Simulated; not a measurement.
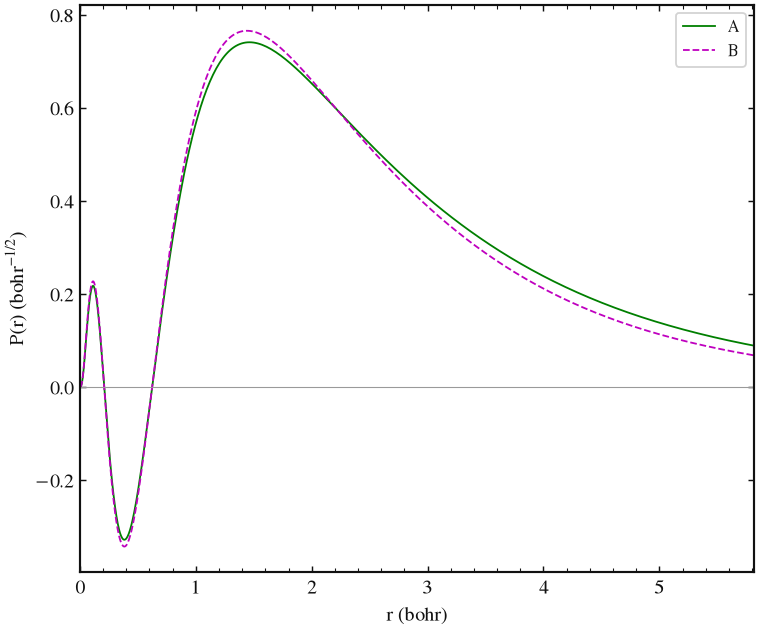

A free Re atom was computed in two configurations: [Xe] 4f14 5d5 6s2 (open shells shared over both j by 2j + 1); [Xe] 4f14 5d6 6s1 (open shells shared over both j by 2j + 1). Method: Dirac Kohn-Sham, PBE, spin-unpolarised, spherical densities, point nucleus; computed with the in-house radial solver.

The plot shows P(r) = r R(r) of the 5d5/2 orbital in both runs (large components where relativistic).

Question: Which curve belongs to which run?

Answer: A is [Xe] 4f14 5d6 6s1 (open shells shared over both j by 2j + 1) (⟨r⟩ = 2.08 bohr, eigenvalue −3.70 eV); B is [Xe] 4f14 5d5 6s2 (open shells shared over both j by 2j + 1) (⟨r⟩ = 1.97 bohr, eigenvalue −5.03 eV). The orbital is smaller where the other electrons screen the nucleus less.

Timing: two timed runs behind this needed 0.25 s of wall time each, on one thread (processor not recorded).
